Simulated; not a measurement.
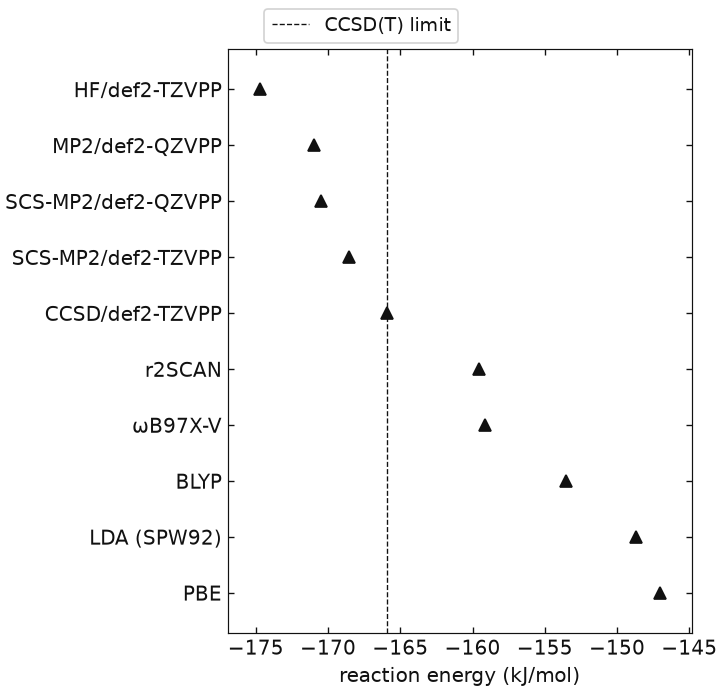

Electronic reaction energy of C₂H₈Si (C[SiH2]C) + CH₅ClOSi (CO[SiH2]Cl) → CH₇ClOSi₂ (C[SiH2]O[SiH2]Cl) + C₂H₆ (CC) (SMILES in brackets) at several levels (functionals in def2-TZVPP unless a basis is named), isolated molecules at PBE0-D4 triple-zeta geometries, minima by their frequencies, no zero-point or thermal terms. The line is frozen-core CCSD(T) at the basis limit (MP2 extrapolated from triple and quadruple zeta, plus CCSD(T) less MP2 in a smaller set). No dispersion term is added to r2SCAN, BLYP and PBE. The distance of MP2/def2-QZVPP, SCS-MP2/def2-QZVPP, SCS-MP2/def2-TZVPP and CCSD/def2-TZVPP to the limit includes basis error.

**What do zero-point energy and temperature add?**

Zero-point change 3.3 kJ/mol; at 298.15 K and 1 bar the CCSD(T) limit plus thermal terms gives an enthalpy of reaction of −162.5 and a free energy of −161.4 kJ/mol (harmonic PBE0-D4 modes, ideal gas).

**Which level comes closest to the line (CCSD(T) limit), and which misses most?**

Closest CCSD/def2-TZVPP (−165.9 kJ/mol), against −165.9 kJ/mol; farthest PBE (−147.1 kJ/mol).

Known limits of this run: one conformer of each flexible molecule.
